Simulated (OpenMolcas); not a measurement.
# NH2 (SMILES [NH2]): a chain of runs

Wanted: a single-point energy (UHF/pcseg-0), then a single-point energy (CASSCF(3,3)/pcseg-0), then a single-point energy (CASPT2(3,3)/pcseg-0), then a single-point energy (SC-NEVPT2(3,3)/pcseg-0), then a single-point energy (MRCI(3,3)/pcseg-0) of NH2. 

Program for the calculation: OpenMolcas 26.06.

### Step 1. The system as given

NH2 has 3 atoms, charge 0, and is taken as a doublet. As SMILES, `[NH2]`. The N1–H2 distance was set to 1.521 Å, away from the relaxed value. At this shape a bond of the SMILES string is far longer than usual.

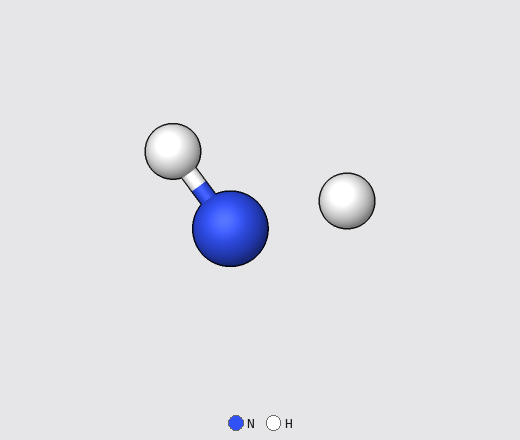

Viewed from a chosen angle; nitrogen blue, hydrogen white.

### Step 2. The energy at UHF/pcseg-0 (run 1)

step1.input reads:

```
&gateway
  baslib
  $CurrDir
  coord
  3
  angstrom
  N        0.382979      -0.683440       0.139765
  H        0.155580       0.820260       0.174790
  H       -0.386961      -1.139270      -0.337895
  basis
  pcseg-0
  group
  NoSym

&seward

&scf
  uhf
  spin
  2
  scramble
  0.25
  prorbitals
  1 1
```

The basis set pcseg-0 is read from a file made from the Basis Set Exchange's data (not shown).

Command:

```sh
$ export MOLCAS_MEM=1860
$ pymolcas step1.input > step1.log
```

The log of the run:

```text
--- Start Module: gateway ---
[...]
--- Stop Module: gateway /rc=_RC_ALL_IS_WELL_ ---
--- Start Module: seward ---
[...]
      Basis functions           13
--- Stop Module: seward /rc=_RC_ALL_IS_WELL_ ---
--- Start Module: scf ---
[...]
       Convergence after  21 Iterations
[...]
::    Total SCF energy                                -55.3229638844
[...]
      Total spin, S                                     0.6743696221
[...]
      Total electronic charge=    9.000000
      Total            charge=   -0.000000
[...]
      Dipole Moment (debye):
      Origin of the operator (angstrom)=    0.3202   -0.6175    0.1119
                   X= -1.6916E+00               Y=  1.0041E-01               Z= -9.3100E-01           Total=  1.9335E+00
      Quadrupole Moment (debye*angstrom):
[...]
--- Stop Module: scf /rc=_RC_ALL_IS_WELL_ ---
[...]
```

Wall time 1.6 s (1 thread of AMD EPYC 9R45 (Zen 5), shared host); peak memory 0.37 GiB.

### Step 3. A single-point energy at CASSCF(3,3)/pcseg-0 (run 2)

step2.inp reads:

```
&GATEWAY
  BASLIB = $CurrDir
  COORD
  3
  angstrom
  N        0.382979      -0.683440       0.139765
  H        0.155580       0.820260       0.174790
  H       -0.386961      -1.139270      -0.337895
  BASIS = pcseg-0
  GROUP = NoSym

&SEWARD

&RASSCF
  FILEORB = $CurrDir/step1.UnaOrb
  SPIN = 2
  NACTEL = 3 0 0
  INACTIVE = 3
  RAS2 = 3
  ORBLISTING = Nothing
```

The basis set pcseg-0 is read from a file made from the Basis Set Exchange's data (not shown).

Command:

```sh
$ export MOLCAS_MEM=1860
$ pymolcas step2.inp > step2.log
```

The log of the run:

```text
--- Start Module: gateway ---
[...]
--- Stop Module: gateway /rc=_RC_ALL_IS_WELL_ ---
--- Start Module: seward ---
[...]
      Basis functions           13
--- Stop Module: seward /rc=_RC_ALL_IS_WELL_ ---
--- Start Module: rasscf ---
[...]
      Number of active orbitals                  3
[...]
      Spin quantum number                      0.5
[...]
      Active orbitals                            3
[...]
      Number of CSFs                             8
[...]
      Number of root(s) required                 1
[...]
      Convergence after 12 iterations
[...]
      printout of CI-coefficients larger than  0.05 for root  1
      energy=     -55.355754
      conf/sym  111     Coeff  Weight
             1  2u0  -0.96370 0.92871
             4  udu  -0.09871 0.00974
             6  uud  -0.05699 0.00325
             8  0u2  -0.24145 0.05830
      Natural orbitals and occupation numbers for root  1
      sym 1:   1.870408   1.000000   0.129592
      ************************************************************************************************************************
      *                                                    Final results                                                     *
[...]
::    RASSCF root number  1 Total energy:    -55.35575416
[...]
      Total electronic charge=    9.000000
      Total            charge=   -0.000000
[...]
      Dipole Moment (debye):
      Origin of the operator (angstrom)=    0.3202   -0.6175    0.1119
                   X= -1.7219E+00               Y=  2.7169E-01               Z= -9.2946E-01           Total=  1.9755E+00
      Quadrupole Moment (debye*angstrom):
[...]
--- Stop Module: rasscf /rc=_RC_ALL_IS_WELL_ ---
[...]
```

Wall time 1.5 s (1 thread of AMD EPYC 9R45 (Zen 5), shared host); peak memory 0.37 GiB.

### Step 4. A single-point energy at CASPT2(3,3)/pcseg-0 (run 3)

step3.inp reads:

```
>>> EXPORT MOLCAS_PRINT=2

&GATEWAY
  BasLib=$CurrDir
  Coord
  3
  angstrom
  N        0.382979      -0.683440       0.139765
  H        0.155580       0.820260       0.174790
  H       -0.386961      -1.139270      -0.337895
  Basis=pcseg-0
  Group=NoSym

&SEWARD

&RASSCF
  FileOrb=$CurrDir/step2.RasOrb
  Spin=2
  Nactel=3 0 0
  Inactive=3
  Ras2=3
  OrbListing=Nothing

&CASPT2
  Imaginary=0.1
  Frozen=1
```

The basis set pcseg-0 is read from a file made from the Basis Set Exchange's data (not shown).

Command:

```sh
$ export MOLCAS_MEM=1860
$ pymolcas step3.inp > step3.log
```

The log of the run:

```text
--- Start Module: gateway ---
[...]
--- Stop Module: gateway /rc=_RC_ALL_IS_WELL_ ---
[...]
      Basis functions           13
[...]
--- Start Module: rasscf ---
[...]
      Number of active orbitals                  3
[...]
      Spin quantum number                      0.5
[...]
      Active orbitals                            3
[...]
      Number of CSFs                             8
[...]
      Number of root(s) required                 1
[...]
      Convergence after  4 iterations
[...]
      printout of CI-coefficients larger than  0.05 for root  1
      energy=     -55.355754
      conf/sym  111     Coeff  Weight
             1  2u0  -0.96370 0.92871
             4  udu  -0.09871 0.00974
             6  uud  -0.05699 0.00325
             8  0u2  -0.24145 0.05830
      Natural orbitals and occupation numbers for root  1
      sym 1:   1.870413   1.000000   0.129587
      ************************************************************************************************************************
      *                                                    Final results                                                     *
[...]
::    RASSCF root number  1 Total energy:    -55.35575416
[...]
      Total electronic charge=    9.000000
      Total            charge=   -0.000000
[...]
      Dipole Moment (debye):
      Origin of the operator (angstrom)=    0.3202   -0.6175    0.1119
                   X= -1.7219E+00               Y=  2.7179E-01               Z= -9.2944E-01           Total=  1.9755E+00
      Quadrupole Moment (debye*angstrom):
[...]
--- Stop Module: rasscf /rc=_RC_ALL_IS_WELL_ ---
--- Start Module: caspt2 ---
[...]
      E2 (Variational):          -0.0683478285
      Total energy:             -55.4241019894
[...]
      Reference weight:           0.97778
[...]
::    CASPT2 Root  1     Total energy:    -55.42410199
[...]
```

It took 1.4 s on 1 thread of AMD EPYC 9R45 (Zen 5), shared host; peak memory 0.37 GiB.

### Step 5. The energy at SC-NEVPT2(3,3)/pcseg-0 (run 4)

step4.inp reads:

```
&GATEWAY
 BasLib=$CurrDir
 Coord
 3
 angstrom
 N        0.382979      -0.683440       0.139765
 H        0.155580       0.820260       0.174790
 H       -0.386961      -1.139270      -0.337895
 Basis=pcseg-0
 Group=NoSym

&SEWARD

&RASSCF
 FileOrb=$CurrDir/step2.RasOrb
 Spin=2
 Nactel=3 0 0
 Inactive=3
 Ras2=3
 OrbListing=Nothing

&CASPT2
 SC-NEVPT2
 Frozen=1
```

The basis set pcseg-0 is read from a file made from the Basis Set Exchange's data (not shown).

Command:

```sh
$ export MOLCAS_MEM=1860
$ pymolcas step4.inp > step4.log
```

The log of the run:

```text
--- Start Module: gateway ---
[...]
--- Stop Module: gateway /rc=_RC_ALL_IS_WELL_ ---
[...]
      Basis functions           13
[...]
--- Start Module: rasscf ---
[...]
      Number of active orbitals                  3
[...]
      Spin quantum number                      0.5
[...]
      Active orbitals                            3
[...]
      Number of CSFs                             8
[...]
      Number of root(s) required                 1
[...]
      Convergence after  4 iterations
[...]
      printout of CI-coefficients larger than  0.05 for root  1
      energy=     -55.355754
      conf/sym  111     Coeff  Weight
             1  2u0  -0.96370 0.92871
             4  udu  -0.09871 0.00974
             6  uud  -0.05699 0.00325
             8  0u2  -0.24145 0.05830
      Natural orbitals and occupation numbers for root  1
      sym 1:   1.870413   1.000000   0.129587
      ************************************************************************************************************************
      *                                                    Final results                                                     *
[...]
::    RASSCF root number  1 Total energy:    -55.35575416
[...]
      Total electronic charge=    9.000000
      Total            charge=   -0.000000
[...]
      Dipole Moment (debye):
      Origin of the operator (angstrom)=    0.3202   -0.6175    0.1119
                   X= -1.7219E+00               Y=  2.7179E-01               Z= -9.2944E-01           Total=  1.9755E+00
      Quadrupole Moment (debye*angstrom):
[...]
--- Stop Module: rasscf /rc=_RC_ALL_IS_WELL_ ---
[...]
      E2 (Variational):          -0.0678667943
[...]
      E2 (Variational):          -0.0677061745
      Total energy:             -55.4234603354
[...]
      Reference weight:           0.97788
[...]
::    SC-NEVPT2 Root  1     Total energy:    -55.42346034
[...]
```

Wall time 1.4 s (1 thread of AMD EPYC 9R45 (Zen 5), shared host); peak memory 0.37 GiB.

### Step 6. The energy at MRCI(3,3)/pcseg-0 (run 5)

step5.inp reads:

```
&GATEWAY
  BasLib=$CurrDir
  Coord
  3
  angstrom
  N        0.382979      -0.683440       0.139765
  H        0.155580       0.820260       0.174790
  H       -0.386961      -1.139270      -0.337895
  Basis=pcseg-0
  Group=NoSym

&SEWARD

&RASSCF
  FileOrb=$CurrDir/step2.RasOrb
  Spin=2
  Nactel=3 0 0
  Inactive=3
  Ras2=3
  OrbListing=Nothing

&MOTRA
  LumOrb
  Frozen=1

&GUGA
  Electrons=7
  Spin=2
  Inactive=2
  Active=3
  CIAll=1

&MRCI
  SDCI
```

The basis set pcseg-0 is read from a file made from the Basis Set Exchange's data (not shown).

Command:

```sh
$ export MOLCAS_MEM=1860
$ pymolcas step5.inp > step5.log
```

The log of the run:

```text
--- Start Module: gateway ---
[...]
      Basis functions           13
[...]
      Number of active orbitals                  3
[...]
      Spin quantum number                      0.5
[...]
      Active orbitals                            3
[...]
      Number of CSFs                             8
[...]
      Number of root(s) required                 1
[...]
      Convergence after  4 iterations
[...]
      printout of CI-coefficients larger than  0.05 for root  1
      energy=     -55.355754
      conf/sym  111     Coeff  Weight
             1  2u0  -0.96370 0.92871
             4  udu  -0.09871 0.00974
             6  uud  -0.05699 0.00325
             8  0u2  -0.24145 0.05830
      Natural orbitals and occupation numbers for root  1
      sym 1:   1.870413   1.000000   0.129587
      ************************************************************************************************************************
      *                                                    Final results                                                     *
[...]
::    RASSCF root number  1 Total energy:    -55.35575416
[...]
      Dipole Moment (debye):
      Origin of the operator (angstrom)=    0.3202   -0.6175    0.1119
                   X= -1.7219E+00               Y=  2.7179E-01               Z= -9.2944E-01           Total=  1.9755E+00
      Quadrupole Moment (debye*angstrom):
[...]
--- Start Module: guga ---
[...]
       (But an ACPF correction will be computed)
       USE THE DEFAULT ACPF G-VALUE GFAC=  0.28571428571428570
[...]
                      CI ENERGY:   -55.43364645
[...]
                ACPF CORRECTION:    -0.00177750
[...]
      Total electronic charge=    9.000000
      Total            charge=   -0.000000
[...]
     ACPF CORRECTION:     -0.00177750
[...]
  CI State   1     Total energy:    -55.43364645     QDav:     -0.00251143     QACPF:     -0.00177750
[...]
```

Run time: 1.6 s. Hardware: 1 thread of AMD EPYC 9R45 (Zen 5), shared host; peak memory 0.37 GiB.

### Step 7. Summary of results

| quantity | value |
| --- | --- |
| run 1, UHF/pcseg-0: total energy | -55.32296 Eh |
| run 1, UHF/pcseg-0: dipole moment | 1.93 D |
| run 1, UHF/pcseg-0: HOMO energy (highest over α and β) | -11.13 eV |
| run 1, UHF/pcseg-0: LUMO energy (lowest over α and β) | 3.41 eV |
| run 1, UHF/pcseg-0: ⟨S²⟩ | 1.129 |
| run 2, CASSCF(3,3)/pcseg-0: total energy | -55.35575 Eh |
| run 2, CASSCF(3,3)/pcseg-0: dipole moment (CASSCF density) | 1.98 D |
| run 3, CASPT2(3,3)/pcseg-0: total energy | -55.42410 Eh |
| run 3, CASPT2(3,3)/pcseg-0: dipole moment (CASSCF density) | 1.98 D |
| run 4, SC-NEVPT2(3,3)/pcseg-0: total energy | -55.42346 Eh |
| run 4, SC-NEVPT2(3,3)/pcseg-0: dipole moment (CASSCF density) | 1.98 D |
| run 5, MRCI(3,3)/pcseg-0: total energy | -55.43365 Eh |
| run 5, MRCI(3,3)/pcseg-0: dipole moment (CASSCF density) | 1.98 D |

⟨S²⟩ (run 1, UHF/pcseg-0) is 1.13 where a pure doublet has 0.75: the reference is spin-contaminated.
